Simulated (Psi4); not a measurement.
**WCl4O (SMILES O=[W](Cl)(Cl)(Cl)Cl) at revPBE/def2-SVP (core potential)**

Aim: the vertical ionisation energy of WCl4O at revPBE/def2-SVP (core potential), from 2 runs. 

The calculation is run with Psi4 1.11.

## 1. Starting point

The species is WCl4O (6 atoms), meant as a singlet with charge 0. SMILES: `O=[W](Cl)(Cl)(Cl)Cl`. The shape is that of a PBE0-D4/def2-TZVP optimisation.

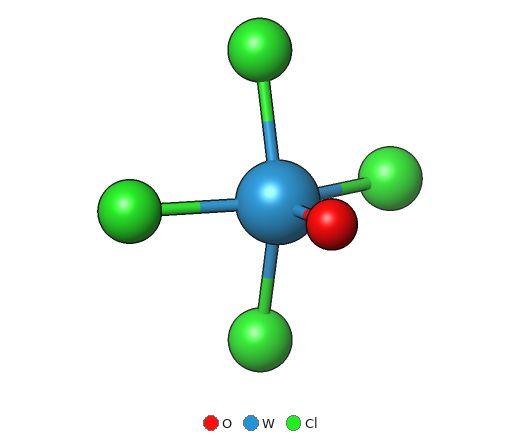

The structure, seen from a chosen angle (oxygen red, tungsten blue, chlorine green).

## 2. Energy and gradient at revPBE/def2-SVP (core potential)

The input, run.py:

```python
import psi4

psi4.set_memory(2200000000)
psi4.set_num_threads(1)
psi4.set_output_file('run.log', False)

molecule = psi4.geometry("""
O     -0.01899175    -3.30163500     0.35245282
W     -0.00096376    -0.16831791     0.01797130
Cl     3.61935465     1.07321326     2.02633443
Cl    -3.60939580     0.66234901    -2.21160318
Cl     2.13384095     0.47139218    -3.68543837
Cl    -2.12386319     1.26301735     3.50028301
units bohr
symmetry c1
""")

psi4.set_options({
    'basis': 'def2-SVP',
    'puream': True,
    'e_convergence': 1e-09,
    'd_convergence': 1e-08,
    'scf_type': 'pk',
    'dft_radial_points': 99,
    'dft_spherical_points': 590,
})

e_tot = psi4.gradient("revpbe", molecule=molecule)
print('gradient / Eh bohr^-1')
print(e_tot.np.round(6))
```

The run is started by

```bash
python run.py
```

run.log:

```text
[...]
    !!!  WARNING: ECP capability is in beta. Please check occupations closely.  !!!
[...]
  Running in c1 symmetry.
[...]
  Nuclear repulsion =  611.276188651592065
[...]
  Multiplicity = 1
[...]
  Nalpha       = 45
  Nbeta        = 45
[...]
    Number of basis functions: 118
[...]
   @RKS iter   1: -1981.72850690791029    1.95522e-01   1.04743e-02 ADIIS/DIIS
[...]
   @RKS iter  16: -1982.44034152053337    9.09495e-13   6.51413e-09 DIIS
[...]
    Orbital Energies [Eh]
    ---------------------
    Doubly Occupied:
       1A   -100.683346     2A   -100.683330     3A   -100.683315
       4A   -100.683310     5A    -18.856373     6A     -9.207375
       7A     -9.207362     8A     -9.207361     9A     -9.207356
      10A     -7.028334    11A     -7.028310    12A     -7.028304
      13A     -7.028298    14A     -7.023634    15A     -7.023621
      16A     -7.023616    17A     -7.023610    18A     -7.023345
      19A     -7.023341    20A     -7.023339    21A     -7.023335
      22A     -2.984928    23A     -1.686134    24A     -1.669124
      25A     -1.669124    26A     -0.892470    27A     -0.785711
      28A     -0.763498    29A     -0.759459    30A     -0.759452
      31A     -0.426099    32A     -0.422734    33A     -0.422732
      34A     -0.413767    35A     -0.407809    36A     -0.396014
[...]
  @RKS Final Energy: -1982.44034152053337
   => Energetics <=
    Nuclear Repulsion Energy =            611.2761886515920651
    One-Electron Energy =               -3975.7203784212524624
    Two-Electron Energy =                1510.8781936032046360
    DFT Exchange-Correlation Energy =    -128.8743453540774340
    Empirical Dispersion Energy =           0.0000000000000000
    VV10 Nonlocal Energy =                  0.0000000000000000
    Total Energy =                      -1982.4403415205333658
[...]
 Multipole Moments:
 ------------------------------------------------------------------------------------
     Multipole            Electronic (a.u.)      Nuclear  (a.u.)        Total (a.u.)
 ------------------------------------------------------------------------------------
 L = 1.  Multiply by 2.5417464519 to convert [e a0] to [Debye]
 Dipole X            :         -0.1149465            0.1162615            0.0013151
 Dipole Y            :        -20.0463142           20.2699372            0.2236231
 Dipole Z            :          2.1400860           -2.1639560           -0.0238699
 Magnitude           :                                                    0.2248973
[...]
  -Total Gradient:
     Atom            X                  Y                   Z
    ------   -----------------  -----------------  -----------------
       1        0.000212132244     0.036929496815    -0.003943130080
       2       -0.000137546058    -0.024472443336     0.002613959698
       3       -0.013616652543    -0.003889260411    -0.007639301152
       4        0.013577796186    -0.002343451051     0.008303511505
       5       -0.008025920730    -0.001626288488     0.013848074830
       6        0.007990157438    -0.004603455270    -0.013182536291
[...]
```

Standard output:

```text
gradient / Eh bohr^-1
[[ 0.000212  0.036929 -0.003943]
 [-0.000138 -0.024472  0.002614]
 [-0.013617 -0.003889 -0.007639]
 [ 0.013578 -0.002343  0.008304]
 [-0.008026 -0.001626  0.013848]
 [ 0.00799  -0.004603 -0.013183]]
```

Wall time 52 s (1 thread of Intel Xeon Platinum 8259CL at 2.50GHz (Skylake/Cascade Lake), shared host); peak memory 0.69 GiB.

## 3. The doublet cation at the same level

The input, job.dat:

```
memory 2200 MB

molecule mol {
  1 2
  O
  W 1 R2
  Cl 2 R3 1 A3
  Cl 2 R4 1 A4 3 D4
  Cl 2 R5 1 A5 4 D5
  Cl 2 R6 1 A6 5 D6

  R2 = 1.667528
  R3 = 2.287223
  A3 = 103.95069
  R4 = 2.287233
  A4 = 103.94986
  D4 = -179.9998
  R5 = 2.287237
  A5 = 103.94195
  D5 = -89.99998
  R6 = 2.287241
  A6 = 103.94264
  D6 = 179.99978
  symmetry c1
  no_reorient
  no_com
}

set globals {
  reference            uks
  puream               true
  e_convergence        1e-09
  d_convergence        1e-08
  scf_type             pk
  dft_radial_points    99
  dft_spherical_points 590
  maxiter              100
}

gradient("revpbe/def2-SVP")
print_variables()
```

The run is started by

```bash
psi4 -n 1 job.dat job.out
```

job.out:

```text
[...]
    !!!  WARNING: ECP capability is in beta. Please check occupations closely.  !!!
[...]
  Running in c1 symmetry.
[...]
  Nuclear repulsion =  611.276170207687755
[...]
  Multiplicity = 2
[...]
  Nalpha       = 45
  Nbeta        = 44
[...]
    Number of basis functions: 118
[...]
   @UKS iter   1: -1981.27674036335725    4.86208e-01   1.09663e-02 ADIIS/DIIS
[...]
   @UKS iter  21: -1982.06147978004083   -6.82121e-12   3.22787e-09 DIIS
[...]
   @S^2 Observed:                7.539736510E-01
[...]
    Orbital Energies [Eh]
    ---------------------
    Alpha Occupied:
       1A   -100.907998     2A   -100.907983     3A   -100.907968
       4A   -100.907963     5A    -19.052378     6A     -9.430689
       7A     -9.430676     8A     -9.430675     9A     -9.430670
      10A     -7.251914    11A     -7.251900    12A     -7.251895
      13A     -7.251889    14A     -7.250146    15A     -7.250121
      16A     -7.250115    17A     -7.250110    18A     -7.244668
      19A     -7.244664    20A     -7.244662    21A     -7.244658
      22A     -3.182771    23A     -1.882175    24A     -1.868631
      25A     -1.868631    26A     -1.083334    27A     -1.002352
      28A     -0.980526    29A     -0.976630    30A     -0.976623
      31A     -0.627310    32A     -0.618925    33A     -0.618008
      34A     -0.618006    35A     -0.611099    36A     -0.600444
[...]
  @UKS Final Energy: -1982.06147978004083
   => Energetics <=
    Nuclear Repulsion Energy =            611.2761702076877555
    One-Electron Energy =               -3956.6538532305939952
    Two-Electron Energy =                1491.8064600400662130
    DFT Exchange-Correlation Energy =    -128.4902567972008285
    Empirical Dispersion Energy =           0.0000000000000000
    VV10 Nonlocal Energy =                  0.0000000000000000
    Total Energy =                      -1982.0614797800408269
[...]
 Multipole Moments:
 ------------------------------------------------------------------------------------
     Multipole            Electronic (a.u.)      Nuclear  (a.u.)        Total (a.u.)
 ------------------------------------------------------------------------------------
 L = 1.  Multiply by 2.5417464519 to convert [e a0] to [Debye]
 Dipole X            :          0.0000697           -0.0000730           -0.0000033
 Dipole Y            :         -0.0003856            0.0003834           -0.0000022
 Dipole Z            :        -19.7772852           20.3854505            0.6081653
 Magnitude           :                                                    0.6081653
[...]
  -Total Gradient:
     Atom            X                  Y                   Z
    ------   -----------------  -----------------  -----------------
       1        0.000000606490     0.000000673698     0.022731916853
       2       -0.000001086700    -0.000002231671    -0.004536467842
       3        0.000000263830     0.013361274434    -0.004548590842
       4        0.000000161037    -0.013358896465    -0.004548479675
       5       -0.013360335442    -0.000000326826    -0.004551389868
       6        0.013360388234    -0.000000492194    -0.004551208754
[...]
```

Wall time 76 s (1 thread of Intel Xeon Platinum 8259CL at 2.50GHz (Skylake/Cascade Lake), shared host); peak memory 0.69 GiB.

## 4. Outcome

Level: revPBE/def2-SVP (core potential).

| quantity | value |
| --- | --- |
| singlet WCl4O: total energy | -1982.44034 Eh |
| singlet WCl4O: dipole moment | 0.57 D |
| singlet WCl4O: HOMO energy | -7.55 eV |
| singlet WCl4O: LUMO energy | -5.45 eV |
| singlet WCl4O: HOMO–LUMO gap | 2.10 eV |
| singlet WCl4O: largest force on an atom | 1.910 eV/Å |
| doublet cation: total energy | -1982.06148 Eh |
| doublet cation: HOMO energy (highest over α and β) | -13.63 eV |
| doublet cation: LUMO energy (lowest over α and β) | -13.06 eV |
| doublet cation: ⟨S²⟩ | 0.754 |
| doublet cation: largest force on an atom | 1.169 eV/Å |
| vertical ionisation energy (to the doublet cation) | 10.309 eV |

In words: The vertical ionisation energy comes to 10.31 eV (238 kcal/mol). The largest force (singlet WCl4O) is 1.91 eV/Å: the shape isn't a stationary point for this species at this level. The negative HOMO energy of the first species, 7.55 eV, lies 2.76 eV below that difference.
